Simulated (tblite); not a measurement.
C8H16Si: geometry relaxation

The run: geometry relaxation of C8H16Si, SMILES C#CC(CC)(CC)C[SiH3]. Method and program: GFN2-xTB geometry optimisation, gas phase (tblite 0.8.0).

It belongs to a series of runs on one base structure; here: H on C replaced by ethynyl.

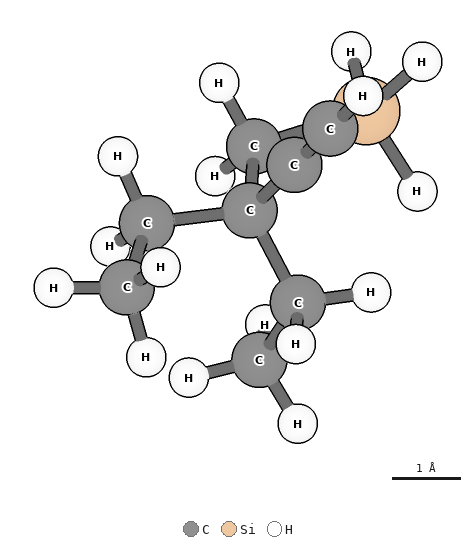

*The starting structure (ball-and-stick view, seen at a tilt).*

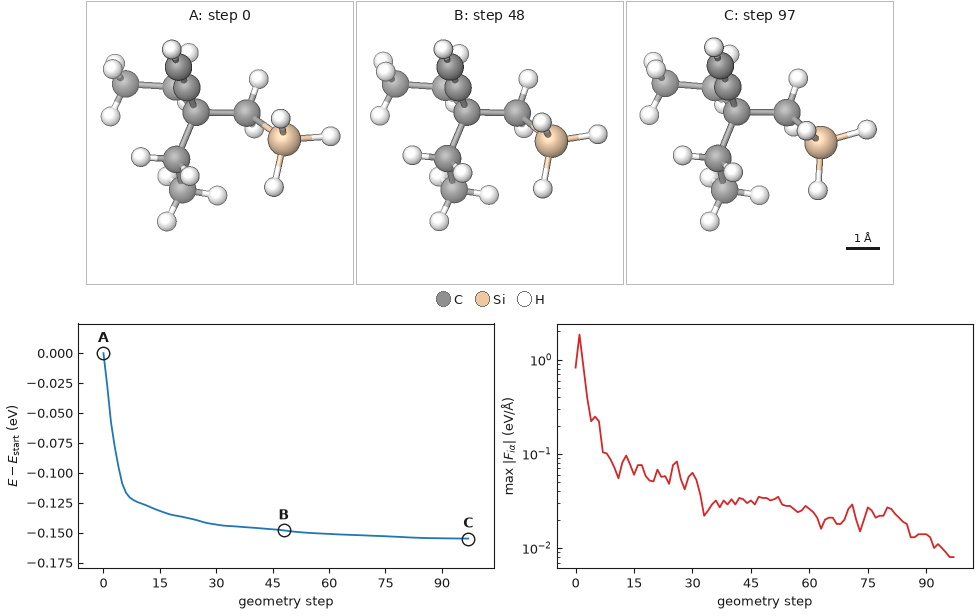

*Frames of the relaxation (ball-and-stick view, seen at a tilt) above the curves, on which the letters mark them (steps are counted from 0).*

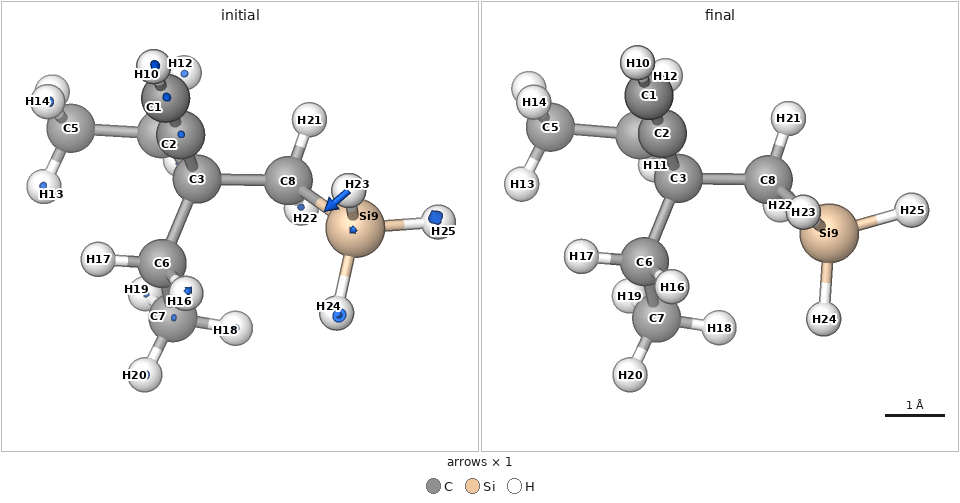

*Before (left) and after (right) the relaxation, at one scale (ball-and-stick view, seen at a tilt). The blue arrows give the displacements, at true length.*

The atom that moves furthest after the best rigid fit is H23 (0.57 Å). By element the largest moves are H 0.57 Å, Si 0.14 Å, C 0.13 Å. Distances before and after: C8–Si9 1.875 → 1.904 Å, Si9–H23 1.485 → 1.462 Å, C2–C3 1.476 → 1.457 Å, C1–H10 1.069 → 1.049 Å. Among the angles that change: C3–C8–Si9 120.6° → 116.5°, H16–C6–H17 103.6° → 107.0°, Si9–C8–H21 105.0° → 108.2°. Over 97 geometry steps the energy falls by 0.155 eV. The largest force component goes from 0.83 to 0.008 eV/Å. (Atoms are counted from 1 in the order of the input.)

The input that produced these results follows, with the program's output.

The input
```
{"job": {"kind": "relax", "xc": "GFN2-xTB", "basis": "xTB"}, "charge": 0, "multiplicity": 1}
C     -0.015400    -2.243000     1.941800
C      0.006400    -1.382500     1.087900
C      0.063500    -0.331200     0.052800
C      1.344000    -0.539000    -0.814600
C      2.670200    -0.347600    -0.070300
C      0.055500     1.058700     0.754400
C      0.127400     2.272700    -0.171200
C     -1.153400    -0.511900    -0.909300
Si    -2.908200    -0.379700    -0.263100
H     -0.061000    -2.997700     2.697100
H      1.328200     0.120000    -1.677900
H      1.336800    -1.570900    -1.210500
H      2.802200     0.694100     0.246400
H      2.757600    -0.990900     0.799600
H      3.497900    -0.585000    -0.746000
H     -0.830000     1.163700     1.406300
H      0.906200     1.119600     1.459800
H     -0.738900     2.313100    -0.835000
H      1.035200     2.270100    -0.768900
H      0.138200     3.190400     0.434100
H     -1.094000    -1.506100    -1.368900
H     -1.072900     0.196800    -1.743500
H     -3.186500    -1.386400     0.792300
H     -3.151700     0.972700     0.294500
H     -3.868300    -0.575800    -1.378800
```

The first line tells a small driver script what to run in tblite; the rest is the geometry in Å.

Launch command:
```bash
OMP_NUM_THREADS=1 python <driver script> task.json out
```

Output
```
step      E/eV     max force
  0    -733.23372    1.092
  1    -733.26070    2.540
  2    -733.29133    1.194
  3    -733.31178    0.543
  4    -733.32870    0.270
  5    -733.34270    0.303
  6    -733.35028    0.246
  7    -733.35426    0.125
  8    -733.35642    0.116
  9    -733.35799    0.092
 10    -733.35916    0.086
 11    -733.36030    0.071
 12    -733.36160    0.087
 13    -733.36299    0.099
 14    -733.36427    0.077
 15    -733.36543    0.075
 16    -733.36657    0.083
 17    -733.36768    0.080
 18    -733.36858    0.061
 19    -733.36922    0.057
 20    -733.36978    0.066
 21    -733.37040    0.073
 22    -733.37109    0.062
 23    -733.37178    0.063
 24    -733.37248    0.063
 25    -733.37331    0.088
 26    -733.37428    0.086
 27    -733.37517    0.058
 28    -733.37582    0.048
 29    -733.37632    0.061
 30    -733.37682    0.066
 31    -733.37734    0.054
 32    -733.37773    0.038
 33    -733.37796    0.027
 34    -733.37814    0.030
 35    -733.37834    0.031
 36    -733.37858    0.034
 37    -733.37884    0.031
 38    -733.37908    0.036
 39    -733.37930    0.035
 40    -733.37952    0.038
 41    -733.37976    0.034
 42    -733.38003    0.036
 43    -733.38031    0.035
 44    -733.38057    0.034
 45    -733.38081    0.038
 46    -733.38105    0.038
 47    -733.38134    0.039
 48    -733.38171    0.041
 49    -733.38212    0.046
 50    -733.38251    0.045
 51    -733.38285    0.038
 52    -733.38314    0.036
 53    -733.38340    0.035
 54    -733.38364    0.034
 55    -733.38384    0.030
 56    -733.38402    0.033
 57    -733.38418    0.033
 58    -733.38434    0.026
 59    -733.38449    0.029
 60    -733.38464    0.027
 61    -733.38480    0.033
 62    -733.38497    0.029
 63    -733.38511    0.020
 64    -733.38523    0.022
 65    -733.38535    0.025
 66    -733.38547    0.024
 67    -733.38559    0.025
 68    -733.38570    0.026
 69    -733.38582    0.025
 70    -733.38596    0.032
 71    -733.38610    0.032
 72    -733.38623    0.024
 73    -733.38634    0.019
 74    -733.38646    0.022
 75    -733.38657    0.029
 76    -733.38674    0.030
 77    -733.38690    0.022
 78    -733.38704    0.024
 79    -733.38718    0.027
 80    -733.38735    0.030
 81    -733.38752    0.026
 82    -733.38766    0.026
 83    -733.38779    0.022
 84    -733.38791    0.020
 85    -733.38802    0.022
 86    -733.38811    0.015
 87    -733.38816    0.016
 88    -733.38821    0.015
 89    -733.38825    0.020
 90    -733.38830    0.018
 91    -733.38835    0.014
 92    -733.38839    0.013
 93    -733.38842    0.012
 94    -733.38845    0.011
 95    -733.38848    0.011
 96    -733.38850    0.010
 97    -733.38852    0.009
```

Trajectory as extended XYZ (Å, eV, eV/Å), 4 of the 98 frames kept, from step=0 to step=97
```
25
Properties=species:S:1:pos:R:3:forces:R:3 step=0 energy=-733.23372
C    -0.0154   -2.2430    1.9418   -0.0210   0.7600  -0.7430
C     0.0064   -1.3825    1.0879    0.0340  -0.5830   0.7000
C     0.0635   -0.3312    0.0528   -0.2090  -0.0790  -0.1640
C     1.3440   -0.5390   -0.8146    0.1360  -0.5050   0.4480
C     2.6702   -0.3476   -0.0703    0.1220   0.3550  -0.2240
C     0.0555    1.0587    0.7544    0.1610  -0.0340   0.4980
C     0.1274    2.2727   -0.1712   -0.1570   0.1100   0.1170
C    -1.1534   -0.5119   -0.9093    0.4760  -0.0530  -0.1500
Si   -2.9082   -0.3797   -0.2631   -0.8260   0.1600   0.6960
H    -0.0610   -2.9977    2.6971    0.0430   0.5000  -0.5260
H     1.3282    0.1200   -1.6779   -0.1200   0.1910  -0.0220
H     1.3368   -1.5709   -1.2105   -0.1340   0.2800   0.1840
H     2.8022    0.6941    0.2464   -0.0660  -0.2820  -0.0400
H     2.7576   -0.9909    0.7996   -0.1700  -0.0310   0.0320
H     3.4979   -0.5850   -0.7460   -0.1370   0.0140   0.0940
H    -0.8300    1.1637    1.4063    0.0850  -0.2560  -0.4250
H     0.9062    1.1196    1.4598   -0.1640  -0.2110  -0.3570
H    -0.7389    2.3131   -0.8350    0.1470   0.0140   0.0890
H     1.0352    2.2701   -0.7689   -0.0270  -0.0580  -0.0320
H     0.1382    3.1904    0.4341   -0.0580  -0.2930  -0.1780
H    -1.0940   -1.5061   -1.3689    0.2540   0.0520   0.0600
H    -1.0729    0.1968   -1.7435    0.2220  -0.0640   0.1480
H    -3.1865   -1.3864    0.7923    0.1080   0.2470  -0.2850
H    -3.1517    0.9727    0.2945    0.0200  -0.2470  -0.1140
H    -3.8683   -0.5758   -1.3788    0.2810   0.0140   0.1940
25
Properties=species:S:1:pos:R:3:forces:R:3 step=32 energy=-733.37773
C    -0.0169   -2.2059    1.8726   -0.0030   0.0000  -0.0080
C     0.0119   -1.3655    1.0207    0.0060   0.0020  -0.0090
C     0.0682   -0.3322   -0.0059   -0.0200   0.0130   0.0190
C     1.3631   -0.5326   -0.8263   -0.0320   0.0060   0.0150
C     2.6500   -0.3554   -0.0274   -0.0160  -0.0020  -0.0130
C     0.0355    1.0239    0.7253   -0.0010   0.0160   0.0070
C     0.0951    2.2487   -0.1803   -0.0010  -0.0030   0.0040
C    -1.1378   -0.5018   -0.9475    0.0310  -0.0050  -0.0130
Si   -2.8720   -0.3339   -0.1802    0.0370  -0.0040  -0.0080
H    -0.0536   -2.9423    2.6199    0.0040   0.0040  -0.0250
H     1.3593    0.1617   -1.6697    0.0040  -0.0030   0.0060
H     1.3398   -1.5457   -1.2382    0.0180   0.0070   0.0100
H     2.7908    0.6805    0.2719    0.0000  -0.0100   0.0000
H     2.6318   -0.9769    0.8657   -0.0010  -0.0020  -0.0160
H     3.5035   -0.6470   -0.6362    0.0050  -0.0130   0.0120
H    -0.8836    1.0611    1.3151    0.0160   0.0130   0.0110
H     0.8679    1.0567    1.4318    0.0030   0.0060  -0.0130
H    -0.7647    2.2914   -0.8449    0.0000  -0.0110   0.0150
H     0.9999    2.2523   -0.7838   -0.0030   0.0040   0.0150
H     0.0932    3.1504    0.4296    0.0000  -0.0050  -0.0140
H    -1.0677   -1.4945   -1.4008   -0.0070  -0.0140   0.0020
H    -1.0344    0.2080   -1.7708   -0.0090   0.0080  -0.0040
H    -3.0328   -1.3057    0.8986   -0.0160   0.0130   0.0190
H    -3.1188    1.0213    0.3203   -0.0020   0.0040  -0.0040
H    -3.8386   -0.5925   -1.2505   -0.0110  -0.0250  -0.0090
25
Properties=species:S:1:pos:R:3:forces:R:3 step=65 energy=-733.38535
C    -0.0107   -2.2537    1.8052    0.0020   0.0010  -0.0010
C     0.0175   -1.3670    1.0018    0.0150  -0.0070   0.0000
C     0.0746   -0.3171   -0.0070   -0.0190   0.0100   0.0120
C     1.3728   -0.5138   -0.8219   -0.0210   0.0000  -0.0030
C     2.6518   -0.3887   -0.0013   -0.0030   0.0010  -0.0030
C     0.0391    1.0374    0.7257   -0.0010   0.0140   0.0110
C     0.0589    2.2612   -0.1829   -0.0020   0.0030   0.0020
C    -1.1298   -0.4940   -0.9484   -0.0070  -0.0010  -0.0040
Si   -2.8582   -0.3109   -0.1704    0.0000   0.0060   0.0040
H    -0.0445   -3.0258    2.5149   -0.0020   0.0070   0.0060
H     1.3899    0.2035   -1.6448    0.0100   0.0120  -0.0020
H     1.3369   -1.5135   -1.2629    0.0060  -0.0140   0.0010
H     2.8360    0.6405    0.2960   -0.0100   0.0100   0.0040
H     2.5849   -1.0038    0.8934    0.0090  -0.0080   0.0050
H     3.5039   -0.7257   -0.5873    0.0080   0.0000  -0.0140
H    -0.8651    1.0655    1.3389   -0.0090  -0.0070  -0.0040
H     0.8890    1.0850    1.4095    0.0090  -0.0050   0.0050
H    -0.8065    2.2767   -0.8405    0.0010  -0.0030  -0.0010
H     0.9599    2.2907   -0.7913   -0.0030  -0.0130   0.0050
H     0.0348    3.1653    0.4225    0.0030  -0.0050   0.0080
H    -1.0644   -1.4946   -1.3848    0.0020  -0.0040  -0.0050
H    -1.0264    0.2040   -1.7816   -0.0110  -0.0030  -0.0090
H    -2.9660   -1.1249    1.0385    0.0010   0.0000  -0.0010
H    -3.1564    1.0870    0.1572    0.0140   0.0090  -0.0170
H    -3.8330   -0.7595   -1.1695    0.0070  -0.0030   0.0030
25
Properties=species:S:1:pos:R:3:forces:R:3 step=97 energy=-733.38852
C    -0.0019   -2.2602    1.8090   -0.0030  -0.0010   0.0030
C     0.0250   -1.3823    0.9962    0.0040   0.0030   0.0000
C     0.0741   -0.3283   -0.0085   -0.0010  -0.0020  -0.0050
C     1.3717   -0.5083   -0.8280    0.0020   0.0000  -0.0020
C     2.6543   -0.3861   -0.0129    0.0010   0.0010  -0.0010
C     0.0278    1.0191    0.7373    0.0030  -0.0040   0.0030
C     0.0516    2.2515   -0.1582   -0.0010  -0.0050  -0.0020
C    -1.1278   -0.5092   -0.9530   -0.0020   0.0010   0.0000
Si   -2.8542   -0.2797   -0.1846    0.0000  -0.0040   0.0020
H    -0.0349   -3.0247    2.5270    0.0030  -0.0030  -0.0020
H     1.3848    0.2215   -1.6402   -0.0030   0.0030  -0.0030
H     1.3413   -1.5021   -1.2836    0.0000   0.0000   0.0060
H     2.8106    0.6336    0.3302    0.0020  -0.0010   0.0000
H     2.6162   -1.0436    0.8530    0.0000   0.0000  -0.0010
H     3.5088   -0.6700   -0.6241    0.0010   0.0010   0.0020
H    -0.8825    1.0366    1.3424    0.0000   0.0010  -0.0020
H     0.8720    1.0612    1.4286    0.0010  -0.0010   0.0060
H    -0.8129    2.2745   -0.8167   -0.0020   0.0030  -0.0020
H     0.9526    2.2818   -0.7661    0.0050   0.0040   0.0070
H     0.0306    3.1489    0.4573   -0.0010  -0.0030  -0.0080
H    -1.0709   -1.5185   -1.3702   -0.0040   0.0040   0.0010
H    -1.0135    0.1721   -1.7989   -0.0020  -0.0040   0.0000
H    -2.9484   -0.9742    1.0982    0.0010   0.0010  -0.0030
H    -3.1550    1.1433    0.0022    0.0000   0.0050   0.0010
H    -3.8304   -0.8329   -1.1273   -0.0010  -0.0010  -0.0010
```

Summary

| quantity | value |
| --- | --- |
| outcome | converged |
| total energy | −733.3885 eV |
| hardware | 1 CPU thread, shared host |
| wall time | 0.83 s |
| peak memory | 0.18 GiB |

Hardware: one thread of Arm Neoverse V2. The machine was shared with other jobs.
